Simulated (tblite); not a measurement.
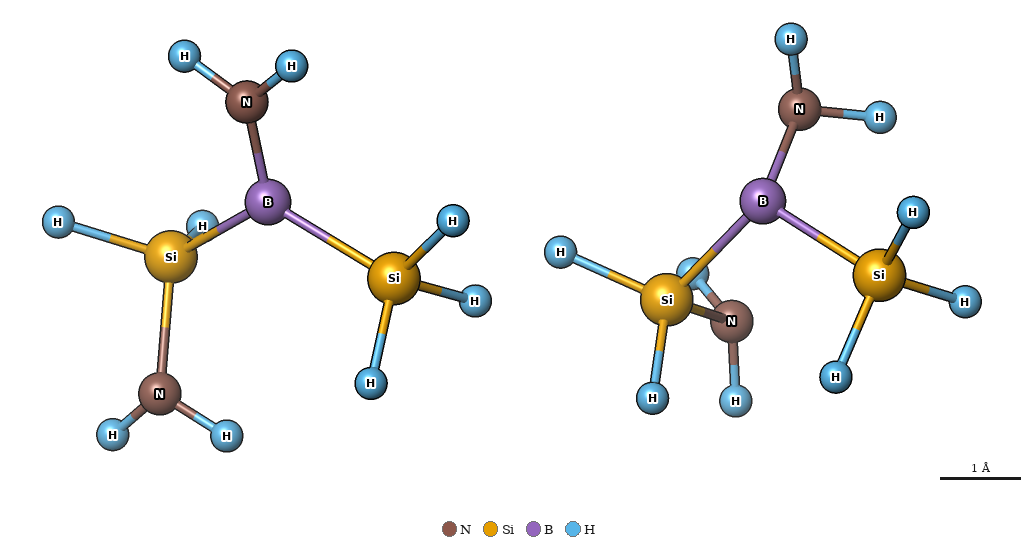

Two geometries of BSi2N2H9, drawn at one scale. One is the start of a relaxation, the other its converged end. The picture is a ball-and-stick view, seen from a free direction.

Method: tblite, GFN2-xTB geometry optimisation, gas phase. 

Question: Which geometry has the lower energy?

Answer: The left one is the relaxed one. After 266 geometry steps the energy has fallen by 200.4 kJ/mol. The largest move after the best rigid fit is that of an H atom, 2.87 Å. Largest moves by element: H 2.87 Å, N 1.50 Å, Si 0.99 Å, B 0.44 Å. Among the contacts that change: B–N 1.549 → 1.385 Å, N–Si 1.785 → 1.734 Å, H–N 1.052 → 1.009 Å, B–Si 1.945 → 1.970 Å. Bond angles that change, for instance: B–N–H 105.6° → 124.3°, B–N–H 110.5° → 124.3°, Si–B–Si 112.2° → 124.7°. Among other motions, groups turn about N–Si by about 55°. The run took 1.3 s on 1 thread of Arm Neoverse V2, with other jobs on the host.
